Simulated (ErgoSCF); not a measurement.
# A workflow on BNH2 (SMILES B[N])

Aim: the energy (UOLYP/def2-SV(P)), then a single-point energy (UOLYP/def2-SVP), then a single-point energy (UOLYP/def2-TZVP), then the energy (UOLYP/def2-TZVPP) of BNH2. 

The results are computed with ErgoSCF 3.8.

1 further run of the same task is left out (it didn't finish).

**1. The structure to begin with**

BNH2: 4 atoms, total charge 0, spin state triplet. As SMILES, `B[N]`. Geometry: relaxed at GFN2-xTB.

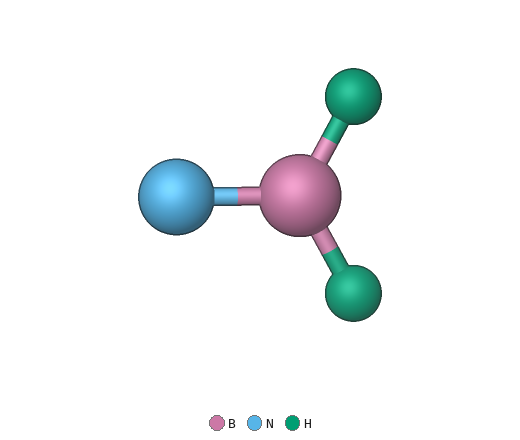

Viewed from a chosen angle; boron pink, nitrogen blue, hydrogen teal.

**2. The energy at UOLYP/def2-SV(P) (run 1)**

File job.ego:

```
# OLYP on BH2N
set_nthreads(1)
molecule_inline
B   -0.06755771   0.01243440  -0.04522115
N    1.96867888  -0.36218491   1.31842412
H   -1.99728934  -0.89571129   0.63230236
H    0.09616816   1.24544290  -1.90548644
EOF
scf.use_diagonalization = 1
scf.output_mulliken_pop = 1
basis = "def2-SV(P)"
scf.max_number_of_iterations = 70
scf.convergence_threshold = 1e-06
tmpdir = "."
spin_polarization = 2
run "OLYP"
```

The basis set def2-SV(P) is read from a file made from the Basis Set Exchange's data (not shown).

The run is started by

```sh
$ ergo job.ego
```

The program printed, cut to the lines that bear on the results:

```text
[...]
INDF Weighted mixed functional:
[...]
INSC Energy   1 =        -35.25006190592
[...]
INDE E_LUMO =         -0.23480072691
[...]
INSC Energy  19 =        -80.55455496068  ( diff     -0.000000000285567 )
[...]
RESC CONVERGED after  19 iterations.
RESC FINAL ENERGY:        -80.55455496068
RESC FINAL <S2> =          2.00418669388
[...]
INSC SCF: dipole_moment_x [atomic units] =      -0.35652468
INSC SCF: dipole_moment_y [atomic units] =       0.06560710
INSC SCF: dipole_moment_z [atomic units] =      -0.23873581
[...]
```

Run time: 3.9 s. Hardware: 1 thread of Arm Neoverse N1, shared host; peak memory 0.26 GiB.

**3. A single-point energy at UOLYP/def2-SVP (run 2)**

Edit job.ego of step 2 so:

```diff
@@ -10,3 +10,3 @@
 scf.output_mulliken_pop = 1
-basis = "def2-SV(P)"
+basis = "def2-SVP"
 scf.max_number_of_iterations = 70
```

The basis set def2-SVP is read from a file made from the Basis Set Exchange's data (not shown).

The run is started by

```sh
$ ergo job.ego
```

The program printed, cut to the lines that bear on the results:

```text
[...]
INDF Weighted mixed functional:
[...]
INSC Energy   1 =        -29.62046302030
[...]
INDE E_LUMO =         -0.23438665068
[...]
INSC Energy  18 =        -80.55807333382  ( diff     -0.000000000355968 )
[...]
RESC CONVERGED after  18 iterations.
RESC FINAL ENERGY:        -80.55807333382
RESC FINAL <S2> =          2.00425905002
[...]
INSC SCF: dipole_moment_x [atomic units] =      -0.36338348
INSC SCF: dipole_moment_y [atomic units] =       0.06688931
INSC SCF: dipole_moment_z [atomic units] =      -0.24331206
[...]
```

Wall time 4.5 s (1 thread of Arm Neoverse N1, shared host); peak memory 0.26 GiB.

Run 3 isn't shown in full; the table further down has it.

**4. The energy at UOLYP/def2-TZVPP (run 4)**

Edit job.ego of step 3 so:

```diff
@@ -10,3 +10,3 @@
 scf.output_mulliken_pop = 1
-basis = "def2-SVP"
+basis = "def2-TZVPP"
 scf.max_number_of_iterations = 70
```

The basis set def2-TZVPP is read from a file made from the Basis Set Exchange's data (not shown).

The run is started by

```sh
$ ergo job.ego
```

The program printed, cut to the lines that bear on the results:

```text
[...]
INDF Weighted mixed functional:
[...]
INSC Energy   1 =        -13.22007539128
[...]
INDE E_LUMO =         -0.23853081201
[...]
INSC Energy  14 =        -80.65322335261  ( diff     -0.000000000030440 )
[...]
RESC CONVERGED after  14 iterations.
RESC FINAL ENERGY:        -80.65322335261
RESC FINAL <S2> =          2.00531802530
[...]
INSC SCF: dipole_moment_x [atomic units] =      -0.41925035
INSC SCF: dipole_moment_y [atomic units] =       0.07715424
INSC SCF: dipole_moment_z [atomic units] =      -0.28074878
[...]
```

Wall time 36 s (1 thread of Arm Neoverse N1, shared host); peak memory 0.26 GiB.

**5. Overview of the runs**

```
run             level  energy (Eh)  dipole moment (D)   ⟨S²⟩  wall time
  1  UOLYP/def2-SV(P)   -80.554555               1.10  2.004      3.9 s
  2    UOLYP/def2-SVP   -80.558073               1.12  2.004      4.5 s
  3   UOLYP/def2-TZVP   -80.652697               1.30  2.005       22 s
  4  UOLYP/def2-TZVPP   -80.653223               1.30  2.005       36 s
```

Convergence of the total energy of triplet BNH2 with the basis set, against the last point:

```
 basis set  from the last (mEh)  wall time
def2-SV(P)              +98.668      3.9 s
  def2-SVP              +95.150      4.5 s
 def2-TZVP               +0.527       22 s
def2-TZVPP               +0.000       36 s
```

Convergence of the dipole moment of triplet BNH2 with the basis set, against the last point:

```
 basis set  from the last (D)  wall time
def2-SV(P)            -0.1941      3.9 s
  def2-SVP            -0.1729      4.5 s
 def2-TZVP            +0.0009       22 s
def2-TZVPP            +0.0000       36 s
```

**6. What came out**

| quantity | value |
| --- | --- |
| run 4, UOLYP/def2-TZVPP: total energy | -80.65322 Eh |
| run 4, UOLYP/def2-TZVPP: dipole moment | 1.30 D |
| run 4, UOLYP/def2-TZVPP: ⟨S²⟩ | 2.005 |

The dipole moment (its size) runs from 1.10 D (UOLYP/def2-SV(P)) to 1.30 D (UOLYP/def2-TZVP). All runs together took 67 s, the longest 36 s.
